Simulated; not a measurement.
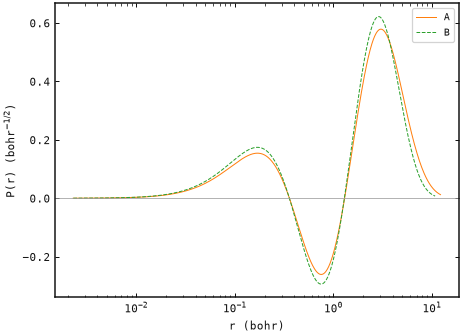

Two charge states of titanium were computed: Ti in [Ar] 4s2 4p2; Ti⁺ in [Ar] 4s2 4p1. The calculation used the in-house radial solver at this level: scalar-relativistic Kohn-Sham, PBE, spin-unpolarised, spherical densities, point nucleus.

The plot shows P(r) = r R(r) of the 4p orbital in both runs (large components where relativistic).

Question: Assign A and B.

Answer: A is Ti in [Ar] 4s2 4p2 (⟨r⟩ = 3.65 bohr, eigenvalue −3.59 eV); B is Ti⁺ in [Ar] 4s2 4p1 (⟨r⟩ = 3.30 bohr, eigenvalue −9.37 eV). Fewer electrons screen less, so the orbital shrinks.

Timing: of two timed runs behind this, the shorter took 0.08 s of wall time and the longer 0.09 s, on one thread (processor not recorded).
